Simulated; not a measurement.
## Nudged elastic band of C2H9AlBFSi

System: C2H9AlBFSi.
Method: RKS PBE0-D4/def2-SVP.

One setting was made poor on purpose. It belongs to a series of runs on one base structure; here: band between the two ends. Figures and captions count atoms from 1; the log counts them from 0 in places.

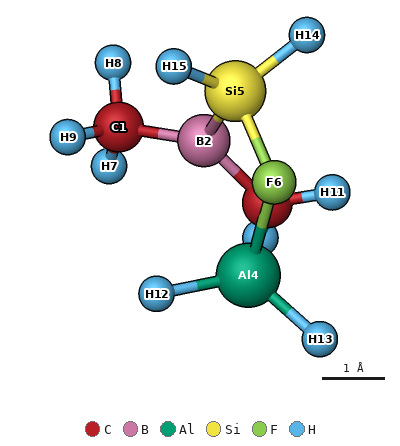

**Figure 1.** The input geometry (ball-and-stick view, seen at a tilt; atoms are numbered from 1 in the order of the input). Sticks mark near contacts.

Input:
```yaml
crystal:
  periodic: [false, false, false]
  atoms:
    - { symbol: C, position_ang: [-1.429091, -1.461871, 0.499698] }
    - { symbol: B, position_ang: [-0.496798, -0.484769, -0.30139] }
    - { symbol: C, position_ang: [0.906436, -0.753458, -0.768222] }
    - { symbol: Al, position_ang: [1.788507, 0.516945, 0.603267] }
    - { symbol: Si, position_ang: [-0.880127, 1.497866, -0.53309] }
    - { symbol: F, position_ang: [0.737979, 2.020453, -0.103363] }
    - { symbol: H, position_ang: [-0.984851, -2.457166, 0.652384] }
    - { symbol: H, position_ang: [-2.380938, -1.596552, -0.045595] }
    - { symbol: H, position_ang: [-1.709369, -1.047612, 1.483385] }
    - { symbol: H, position_ang: [1.314884, -1.773522, -0.698388] }
    - { symbol: H, position_ang: [1.32018, -0.20873, -1.633832] }
    - { symbol: H, position_ang: [1.27305, 0.483453, 2.111835] }
    - { symbol: H, position_ang: [3.29641, 0.860483, 0.241947] }
    - { symbol: H, position_ang: [-1.049076, 2.080163, -1.896756] }
    - { symbol: H, position_ang: [-1.729196, 2.273316, 0.417419] }
basis:
  gaussian: { orbitals: def2-SVP }
hamiltonian:
  xc: pbe0
  dispersion: d4
neb:
  order_check: false
  images: 7
  f_tol: 0.03
  max_iterations: 36
  initial_path: linear
  final_atoms:
    - { symbol: C, position_ang: [-1.4429903, -1.44869285, 0.49610709] }
    - { symbol: B, position_ang: [-0.52048389, -0.45846378, -0.30020765] }
    - { symbol: C, position_ang: [0.85475095, -0.73887679, -0.83763084] }
    - { symbol: Al, position_ang: [1.82407187, 0.4477008, 0.55008263] }
    - { symbol: Si, position_ang: [-0.86349892, 1.54080619, -0.43039927] }
    - { symbol: F, position_ang: [0.78212797, 2.00579633, -0.0420527] }
    - { symbol: H, position_ang: [-1.68162886, -1.06953696, 1.50450753] }
    - { symbol: H, position_ang: [-1.0136566, -2.45752489, 0.59299376] }
    - { symbol: H, position_ang: [-2.41523943, -1.54413894, -0.02109111] }
    - { symbol: H, position_ang: [1.24063079, -1.77007036, -0.82874572] }
    - { symbol: H, position_ang: [1.24644257, -0.16630854, -1.69550523] }
    - { symbol: H, position_ang: [1.37094166, 0.35656614, 2.07611927] }
    - { symbol: H, position_ang: [3.32316418, 0.77362708, 0.13872027] }
    - { symbol: H, position_ang: [-1.06994976, 2.18695399, -1.7597717] }
    - { symbol: H, position_ang: [-1.65668223, 2.29116156, 0.58617267] }
```

Hardware: 2 threads of Arm Neoverse V1, 24 GiB of memory available, shared host.

Run as:
```bash
dft run input.yaml --threads 2 --pin off --max-ram 3072MiB --backend cpu --events-out ev --progress --plain --runs-dir out
```

What the program printed:
```
Engine: dft, aarch64-unknown-linux-gnu
Functional definition: PBE0
  parameter a = 0.25
  parameter kappa = 0.804
  parameter beta = 0.06672455060314922
  exchange = (1 - a)*pbe_x(kappa = kappa, mu = beta*pi^2/3) + a*exact_x
  correlation = pbe_c(beta = beta)
1466 factors; integrals over basis functions are off by at most 5.0e-4 eV
mean field evaluation 1: about -20060.0452 eV, gradient 6.0e1 eV
mean field evaluation 2: about -20055.0213 eV, gradient 7.1e1 eV
mean field evaluation 4: about -20068.6834 eV, gradient 3.4e0 eV
mean field evaluation 8: about -20068.7352 eV, gradient 3.7e-2 eV
mean field -20068.73520348 eV, -737.5124156508 hartree, gradient 4.6e-5 eV, S^2 0.000000; 0 other end points of the search recorded, 0 dependent functions left out
the calculation of the forces begins
reference -20068.73523877 eV, -737.5124169476 hartree; 31, 31 occupied and 106, 106 virtual orbitals, 1466 factors
1466 factors; integrals over basis functions are off by at most 8.1e-4 eV
mean field evaluation 16: about -20060.0447 eV, gradient 6.0e1 eV
mean field -20068.73520274 eV, -737.5124156233 hartree, gradient 4.6e-5 eV, S^2 0.000000; 0 other end points of the search recorded, 0 dependent functions left out
[... from here on the field's lines of each further geometry are left out, up to the last ...]
NEB iter   1: max|band force component| = 5.930e1 eV/Å  barrier→ = 24.8704 eV  barrier← = 24.8704 eV  Δτ_max = 0.1920 Å  (231 SCF iters)
NEB iter   2: max|band force component| = 1.723e1 eV/Å  barrier→ = 6.3326 eV  barrier← = 6.3326 eV  Δτ_max = 0.1959 Å  (211 SCF iters)
NEB iter   3: max|band force component| = 7.647e0 eV/Å  barrier→ = 2.9433 eV  barrier← = 2.9433 eV  Δτ_max = 0.1960 Å  (198 SCF iters)
NEB iter   4: max|band force component| = 2.516e0 eV/Å  barrier→ = 0.8563 eV  barrier← = 0.8563 eV  Δτ_max = 0.1997 Å  (198 SCF iters)
NEB iter   5: max|band force component| = 9.188e-1 eV/Å  barrier→ = 0.1590 eV  barrier← = 0.1590 eV  Δτ_max = 0.1003 Å  (195 SCF iters)
NEB iter   6: max|band force component| = 3.289e-1 eV/Å  barrier→ = 0.0357 eV  barrier← = 0.0357 eV  CI = image 4  Δτ_max = 0.0193 Å  (188 SCF iters)
NEB iter   7: max|band force component| = 1.786e-1 eV/Å  barrier→ = 0.0341 eV  barrier← = 0.0341 eV  CI = image 4  Δτ_max = 0.0272 Å  (182 SCF iters)
NEB iter   8: max|band force component| = 7.472e-2 eV/Å  barrier→ = 0.0334 eV  barrier← = 0.0334 eV  CI = image 4  Δτ_max = 0.0356 Å  (174 SCF iters)
NEB iter   9: max|band force component| = 4.311e-2 eV/Å  barrier→ = 0.0333 eV  barrier← = 0.0333 eV  CI = image 4  Δτ_max = 0.0420 Å  (166 SCF iters)
NEB iter  10: max|band force component| = 4.272e-2 eV/Å  barrier→ = 0.0333 eV  barrier← = 0.0333 eV  CI = image 4  Δτ_max = 0.0427 Å  (175 SCF iters)
NEB iter  11: max|band force component| = 4.716e-2 eV/Å  barrier→ = 0.0333 eV  barrier← = 0.0333 eV  CI = image 4  Δτ_max = 0.0213 Å  (166 SCF iters)
the calculation of the forces begins
reference -20068.73121040 eV, -737.5122689075 hartree; 31, 31 occupied and 106, 106 virtual orbitals, 1466 factors
1466 factors; integrals over basis functions are off by at most 4.7e-4 eV
mean field -20068.70305774 eV, -737.5112343165 hartree, gradient 2.4e-5 eV, S^2 0.000000; 1 other end points of the search recorded, 0 dependent functions left out
the calculation of the forces begins
reference -20068.70309321 eV, -737.5112356200 hartree; 31, 31 occupied and 106, 106 virtual orbitals, 1466 factors
NEB iter  12: max|band force component| = 1.254e-2 eV/Å  barrier→ = 0.0333 eV  barrier← = 0.0333 eV  CI = image 4  Δτ_max = 0.0000 Å  (343 SCF iters)
```

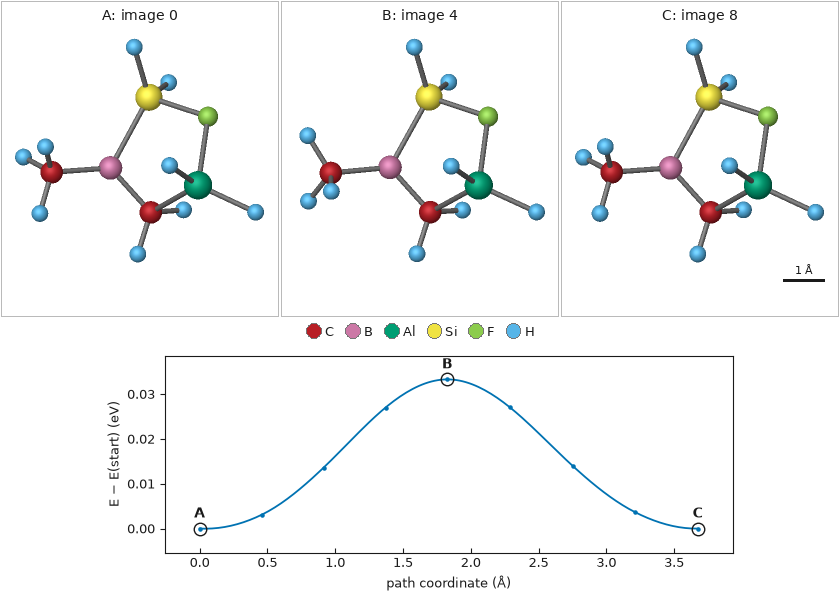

**Figure 2.** Images of the last band (counted from 0; ball-and-stick, seen at a tilt) above the energy along the path; the line is a cubic interpolation that uses the forces. The highest image is number 4, 0.033 eV above the start and 0.033 eV above the end (the climbing image); start and end have the same energy. The path is 3.67 Å long. The band converged in 12 iterations.

```
Total energy: -20069.02244780 eV, -737.5229716846 hartree
Atom 0 at    -1.515036    -1.411878     0.467455 Å, force     0.000746    -0.001146     0.000967 eV/Å
Atom 1 at    -0.566268    -0.415666    -0.296848 Å, force    -0.000477    -0.000088    -0.001322 eV/Å
Atom 2 at     0.806931    -0.747670    -0.821384 Å, force     0.000038    -0.001112     0.001264 eV/Å
Atom 3 at     1.853076     0.396427     0.535017 Å, force    -0.000131    -0.001061    -0.000471 eV/Å
Atom 4 at    -0.816641     1.597477    -0.397051 Å, force     0.002729    -0.001263     0.000542 eV/Å
Atom 5 at     0.849435     1.992434    -0.026308 Å, force    -0.002020     0.000903    -0.000235 eV/Å
Atom 6 at    -0.968405    -1.842037     1.325413 Å, force    -0.000684     0.000358    -0.000488 eV/Å
Atom 7 at    -1.766240    -2.265814    -0.185060 Å, force     0.000031     0.000459    -0.000048 eV/Å
Atom 8 at    -2.451583    -0.984259     0.852858 Å, force    -0.000320     0.000358    -0.000059 eV/Å
Atom 9 at     1.146868    -1.795179    -0.825430 Å, force     0.000293     0.000098    -0.000194 eV/Å
Atom 10 at     1.201905    -0.194612    -1.691000 Å, force    -0.000372     0.000486    -0.000050 eV/Å
Atom 11 at     1.438570     0.306115     2.072521 Å, force     0.000871     0.000176     0.000066 eV/Å
Atom 12 at     3.350727     0.683425     0.089405 Å, force     0.000072     0.000352     0.000320 eV/Å
Atom 13 at    -1.018989     2.270768    -1.713498 Å, force    -0.000535     0.000882     0.000544 eV/Å
Atom 14 at    -1.566351     2.359468     0.643209 Å, force    -0.000242     0.000599    -0.000835 eV/Å
Dipole moment:    -0.482479    -0.011163    -0.241321 e Å
this run last wrote the band of iteration 12 to [file]
```

The last band as extended XYZ (Å, eV, eV/Å):
```
15
Properties=species:S:1:pos:R:3:forces:R:3 image=0 energy=-20069.05569
C    -1.4291   -1.4619    0.4997   -0.0015   0.0027   0.0042
B    -0.4968   -0.4848   -0.3014    0.0013  -0.0030  -0.0013
C     0.9064   -0.7535   -0.7682    0.0028  -0.0009   0.0043
Al    1.7885    0.5169    0.6033   -0.0007   0.0004   0.0028
Si   -0.8801    1.4979   -0.5331    0.0026   0.0082   0.0020
F     0.7380    2.0205   -0.1034   -0.0028  -0.0030  -0.0014
H    -0.9849   -2.4572    0.6524    0.0001  -0.0001  -0.0012
H    -2.3809   -1.5966   -0.0456    0.0016  -0.0002  -0.0006
H    -1.7094   -1.0476    1.4834    0.0000  -0.0014  -0.0033
H     1.3149   -1.7735   -0.6984   -0.0010   0.0006   0.0003
H     1.3202   -0.2087   -1.6338   -0.0013   0.0014  -0.0006
H     1.2731    0.4835    2.1118   -0.0008  -0.0006  -0.0007
H     3.2964    0.8605    0.2419   -0.0011  -0.0005  -0.0039
H    -1.0491    2.0802   -1.8968   -0.0001  -0.0014   0.0008
H    -1.7292    2.2733    0.4174    0.0008  -0.0024  -0.0015
15
Properties=species:S:1:pos:R:3:forces:R:3 image=1 energy=-20069.05262
C    -1.4562   -1.4535    0.4973   -0.0003  -0.0034   0.0045
B    -0.5112   -0.4661   -0.2749    0.0052  -0.0007   0.0019
C     0.8824   -0.7550   -0.7612   -0.0034   0.0033  -0.0072
Al    1.8249    0.5008    0.5786   -0.0011  -0.0073   0.0006
Si   -0.8665    1.5239   -0.4856   -0.0028  -0.0040  -0.0036
F     0.7686    2.0178   -0.0923    0.0023  -0.0005   0.0036
H    -0.9452   -2.3766    0.8113   -0.0001  -0.0030  -0.0061
H    -2.2649   -1.7533   -0.1962   -0.0071   0.0067   0.0008
H    -1.9576   -1.0067    1.3704    0.0077   0.0010   0.0036
H     1.2737   -1.7825   -0.7013    0.0016   0.0005   0.0016
H     1.2831   -0.2187   -1.6384    0.0008  -0.0009  -0.0002
H     1.3666    0.4693    2.1052   -0.0021   0.0049   0.0000
H     3.3221    0.8270    0.1598   -0.0014   0.0035   0.0031
H    -1.0621    2.1224   -1.8385    0.0003  -0.0001  -0.0009
H    -1.6796    2.3002    0.4950    0.0004   0.0001  -0.0017
15
Properties=species:S:1:pos:R:3:forces:R:3 image=2 energy=-20069.04211
C    -1.4805   -1.4403    0.4938   -0.0050  -0.0090   0.0014
B    -0.5331   -0.4446   -0.2657    0.0135   0.0027  -0.0089
C     0.8524   -0.7531   -0.7676   -0.0076  -0.0017   0.0010
Al    1.8454    0.4722    0.5600    0.0067  -0.0013   0.0091
Si   -0.8507    1.5535   -0.4523   -0.0063  -0.0015   0.0020
F     0.7953    2.0127   -0.0645   -0.0029   0.0031  -0.0059
H    -0.9187   -2.2458    0.9926   -0.0001  -0.0088  -0.0111
H    -2.1103   -1.9339   -0.2713   -0.0104   0.0151   0.0028
H    -2.1679   -0.9815    1.2199    0.0117   0.0025   0.0110
H     1.2247   -1.7884   -0.7210    0.0050   0.0016   0.0023
H     1.2440   -0.2215   -1.6518    0.0024  -0.0006   0.0012
H     1.4295    0.4265    2.0983   -0.0053   0.0006  -0.0012
H     3.3355    0.7887    0.1087   -0.0006   0.0003   0.0002
H    -1.0457    2.1741   -1.7954    0.0005  -0.0028  -0.0016
H    -1.6417    2.3305    0.5456   -0.0015  -0.0001  -0.0022
15
Properties=species:S:1:pos:R:3:forces:R:3 image=3 energy=-20069.02870
C    -1.4982   -1.4248    0.4838    0.0039  -0.0073   0.0019
B    -0.5517   -0.4263   -0.2777    0.0053  -0.0007  -0.0064
C     0.8266   -0.7506   -0.7920   -0.0051  -0.0046   0.0053
Al    1.8497    0.4356    0.5460   -0.0005   0.0008   0.0044
Si   -0.8333    1.5800   -0.4247    0.0019  -0.0014   0.0011
F     0.8253    2.0045   -0.0516   -0.0037   0.0040  -0.0041
H    -0.9174   -2.0613    1.1722   -0.0004  -0.0094  -0.0100
H    -1.9384   -2.1144   -0.2599   -0.0106   0.0119  -0.0022
H    -2.3265   -0.9712    1.0467    0.0052   0.0035   0.0113
H     1.1812   -1.7930   -0.7666    0.0043   0.0010   0.0010
H     1.2187   -0.2127   -1.6722    0.0007  -0.0001   0.0006
H     1.4322    0.3732    2.0838    0.0019   0.0012   0.0006
H     3.3445    0.7322    0.0971   -0.0001   0.0009   0.0015
H    -1.0363    2.2273   -1.7539   -0.0007  -0.0005  -0.0015
H    -1.5980    2.3504    0.5983   -0.0019   0.0006  -0.0034
15
Properties=species:S:1:pos:R:3:forces:R:3 image=4 energy=-20069.02241
C    -1.5150   -1.4119    0.4675    0.0007  -0.0011   0.0010
B    -0.5663   -0.4157   -0.2968   -0.0005  -0.0001  -0.0013
C     0.8069   -0.7477   -0.8214    0.0000  -0.0011   0.0013
Al    1.8531    0.3964    0.5350   -0.0001  -0.0011  -0.0005
Si   -0.8166    1.5975   -0.3971    0.0027  -0.0013   0.0005
F     0.8494    1.9924   -0.0263   -0.0020   0.0009  -0.0002
H    -0.9684   -1.8420    1.3254   -0.0007   0.0004  -0.0005
H    -1.7662   -2.2658   -0.1851    0.0000   0.0005   0.0000
H    -2.4516   -0.9843    0.8529   -0.0003   0.0004  -0.0001
H     1.1469   -1.7952   -0.8254    0.0003   0.0001  -0.0002
H     1.2019   -0.1946   -1.6910   -0.0004   0.0005  -0.0001
H     1.4386    0.3061    2.0725    0.0009   0.0002   0.0001
H     3.3507    0.6834    0.0894    0.0001   0.0004   0.0003
H    -1.0190    2.2708   -1.7135   -0.0005   0.0009   0.0005
H    -1.5664    2.3595    0.6432   -0.0002   0.0006  -0.0008
15
Properties=species:S:1:pos:R:3:forces:R:3 image=5 energy=-20069.02867
C    -1.5234   -1.4025    0.4519   -0.0001   0.0022  -0.0019
B    -0.5734   -0.4117   -0.3164   -0.0012   0.0004   0.0043
C     0.7937   -0.7436   -0.8564    0.0007   0.0003  -0.0009
Al    1.8555    0.3572    0.5243    0.0008   0.0001  -0.0024
Si   -0.8028    1.6060   -0.3651    0.0049   0.0016  -0.0024
F     0.8700    1.9769   -0.0002   -0.0032  -0.0011   0.0026
H    -1.0704   -1.6060    1.4402   -0.0055   0.0120   0.0068
H    -1.5944   -2.3756   -0.0604    0.0092  -0.0081   0.0076
H    -2.5394   -1.0275    0.6437   -0.0034  -0.0041  -0.0109
H     1.1214   -1.7942   -0.8926   -0.0017  -0.0007  -0.0041
H     1.1920   -0.1704   -1.7113   -0.0002   0.0018  -0.0006
H     1.4386    0.2399    2.0597   -0.0003  -0.0036  -0.0016
H     3.3564    0.6383    0.0862    0.0004  -0.0017  -0.0011
H    -1.0082    2.3050   -1.6677   -0.0010   0.0022   0.0021
H    -1.5376    2.3573    0.6934    0.0007  -0.0012   0.0022
15
Properties=species:S:1:pos:R:3:forces:R:3 image=6 energy=-20069.04169
C    -1.5224   -1.3927    0.4515    0.0005   0.0011   0.0001
B    -0.5741   -0.4105   -0.3267    0.0026   0.0023   0.0017
C     0.7819   -0.7400   -0.8925   -0.0048  -0.0011  -0.0043
Al    1.8597    0.3212    0.5092    0.0012  -0.0035  -0.0034
Si   -0.7916    1.6100   -0.3345    0.0015  -0.0034  -0.0002
F     0.8874    1.9605    0.0240   -0.0006  -0.0001   0.0041
H    -1.2239   -1.3770    1.5169   -0.0087   0.0136   0.0047
H    -1.4320   -2.4345    0.1070    0.0105  -0.0050   0.0106
H    -2.5842   -1.1016    0.4331   -0.0030  -0.0060  -0.0125
H     1.1005   -1.7920   -0.9556    0.0001   0.0006  -0.0033
H     1.1808   -0.1482   -1.7343   -0.0001   0.0015  -0.0009
H     1.4473    0.1757    2.0434    0.0000  -0.0013  -0.0016
H     3.3612    0.5952    0.0689    0.0002  -0.0008   0.0002
H    -1.0005    2.3330   -1.6233   -0.0006   0.0022   0.0029
H    -1.5120    2.3499    0.7419    0.0012  -0.0002   0.0020
15
Properties=species:S:1:pos:R:3:forces:R:3 image=7 energy=-20069.05204
C    -1.5171   -1.3819    0.4644   -0.0009  -0.0003   0.0022
B    -0.5717   -0.4045   -0.3218   -0.0004   0.0010  -0.0014
C     0.7637   -0.7346   -0.9293    0.0006  -0.0007   0.0010
Al    1.8670    0.2873    0.4869   -0.0001  -0.0012   0.0004
Si   -0.7784    1.6175   -0.2961   -0.0008   0.0002   0.0025
F     0.9088    1.9468    0.0479    0.0002  -0.0015  -0.0006
H    -1.4255   -1.1884    1.5490   -0.0068   0.0061   0.0000
H    -1.2858   -2.4437    0.2902    0.0058   0.0004   0.0060
H    -2.5801   -1.2109    0.2248    0.0009  -0.0041  -0.0075
H     1.0754   -1.7872   -1.0127    0.0003   0.0007  -0.0018
H     1.1585   -0.1285   -1.7625   -0.0008   0.0011  -0.0017
H     1.4697    0.1171    2.0221    0.0010  -0.0011  -0.0004
H     3.3667    0.5483    0.0336   -0.0001  -0.0007  -0.0017
H    -0.9953    2.3656   -1.5690    0.0001   0.0000   0.0010
H    -1.4779    2.3462    0.8016    0.0010   0.0001   0.0018
15
Properties=species:S:1:pos:R:3:forces:R:3 image=8 energy=-20069.05570
C    -1.5200   -1.3736    0.4792   -0.0026  -0.0004   0.0013
B    -0.5719   -0.3930   -0.2989   -0.0035  -0.0021  -0.0054
C     0.7421   -0.7298   -0.9458    0.0089  -0.0033   0.0027
Al    1.8836    0.2660    0.4608   -0.0012   0.0014   0.0023
Si   -0.7637    1.6301   -0.2539   -0.0009   0.0002   0.0042
F     0.9338    1.9395    0.0589    0.0001   0.0004  -0.0029
H    -1.6670   -1.0606    1.5270    0.0001  -0.0009  -0.0030
H    -1.1664   -2.4159    0.4705   -0.0008   0.0023   0.0000
H    -2.5261   -1.3549    0.0216    0.0039   0.0005   0.0008
H     1.0454   -1.7840   -1.0409   -0.0021   0.0011   0.0009
H     1.1254   -0.1203   -1.7818   -0.0026   0.0022   0.0003
H     1.5173    0.0856    2.0021    0.0017  -0.0008   0.0001
H     3.3762    0.5126   -0.0228   -0.0026  -0.0006  -0.0014
H    -0.9982    2.3950   -1.5138    0.0000  -0.0012   0.0025
H    -1.4327    2.3523    0.8669    0.0014   0.0011  -0.0025
```

Results in brief:

| quantity | value |
| --- | --- |
| outcome | converged |
| barrier, forward | 0.033 eV |
| barrier, backward | 0.033 eV |
| wall time | 7.9 min (CPU time 16 min) |
| peak memory | 0.4 GiB |

Remarks:

A deliberately poor setting: straight start. The order of the saddle point was not checked.
